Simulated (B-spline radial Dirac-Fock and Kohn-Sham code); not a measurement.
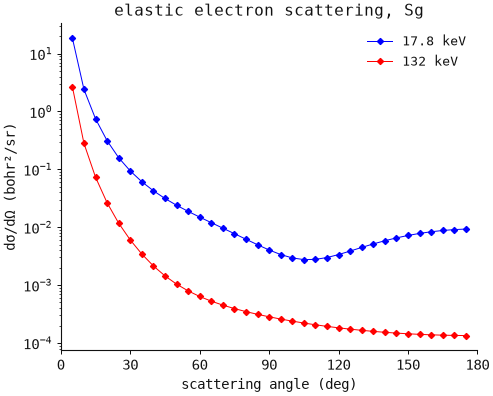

**Figure.** Differential cross section for elastic electron scattering against angle at 17.8 keV and 132 keV, computed at the marked angles. System: neutral seaborgium. The calculation used Dirac partial waves in the static Dirac–Fock field with Furness–McCarthy exchange, no polarisation or absorption (a B-spline radial code).

At 17.8 keV the cross section is 18.6 bohr²/sr at 5°, 0.0040 at 90° and 0.0093 at 175°, with a minimum near 105°; the integral is 2.94 bohr². At 132 keV the cross section is 2.68 bohr²/sr at 5°, 2.8 × 10⁻⁴ at 90° and 1.3 × 10⁻⁴ at 175°, without a marked minimum on this grid; the integral is 0.957 bohr².
